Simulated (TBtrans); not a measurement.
# Eigenchannels: CN in line between two Re chains

The transmission of CN in line between two Re chains is taken apart here into eigenchannels, independent ways through the junction (PBE in SIESTA and TBtrans, DZP basis). They are numbered by size at each energy, so that one number can stand for different waves at different energies. The atoms stand where they were built, without relaxation. Spin–orbit coupling is left out. Both spins are treated alike.

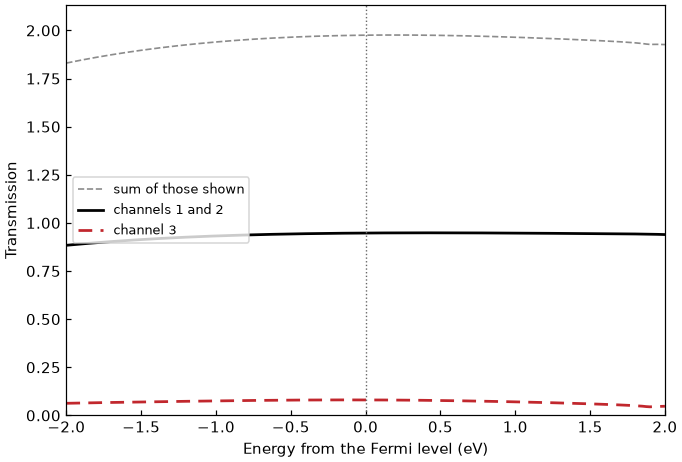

At the Fermi level channel 1, channel 2 and channel 3 pass 0.95, 0.95 and 0.08 of an electron wave for each spin. The leads are straight, evenly spaced chains, which a free chain of such atoms needn't be.

Values given without a source come from calculations.

Measured cost: 3.2 s on 4 MPI ranks of Arm Neoverse V1, shared host (TBtrans, transmission, PBE, Re12CN, 14 atoms, k-mesh 1×1×2, basis DZP, transverse mesh 1×1). The earlier runs whose files it reads are not counted.
